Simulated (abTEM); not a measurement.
# CoTe seen along [001] in a scanning transmission electron microscope

CoTe, hexagonal, space group P6₃/mmc (No. 194), a = 3.898 Å and c = 5.283 Å. Multislice simulation (abTEM) with 200 keV electrons focused to a probe of 21 mrad half-angle, through 42 Å of crystal along [001], averaged over 2 snapshots of vibrating atoms. The potential is that of free atoms plus the change by bonding from a density by PBE in GPAW (a 450 eV cutoff and 7 × 7 × 5 k-points). The annular bright-field detector collects from 10 to 21 mrad. Columns that are equal by symmetry are averaged. Symbols in the lower left quarter mark the atom columns.

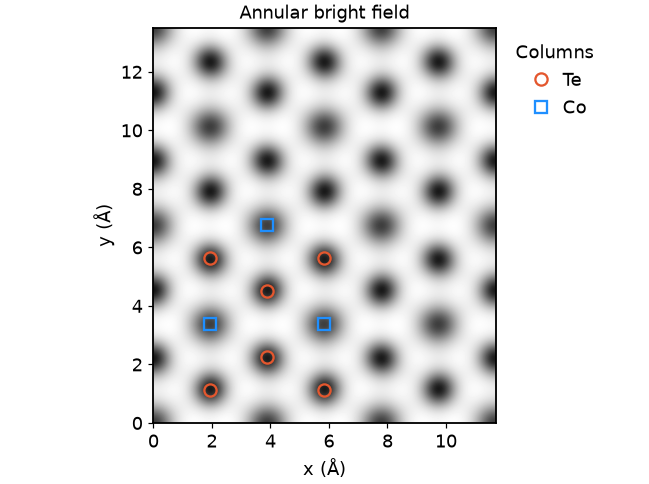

In the annular bright field atoms are dark: the Te column lies about 37 % under the open gap and Co about 30 %. In the length of one repeat the Co column holds two atoms and the Te column one.

The run (abTEM, STEM image, CoTe) took 28 s on 1 thread of Arm Neoverse V1, shared host.
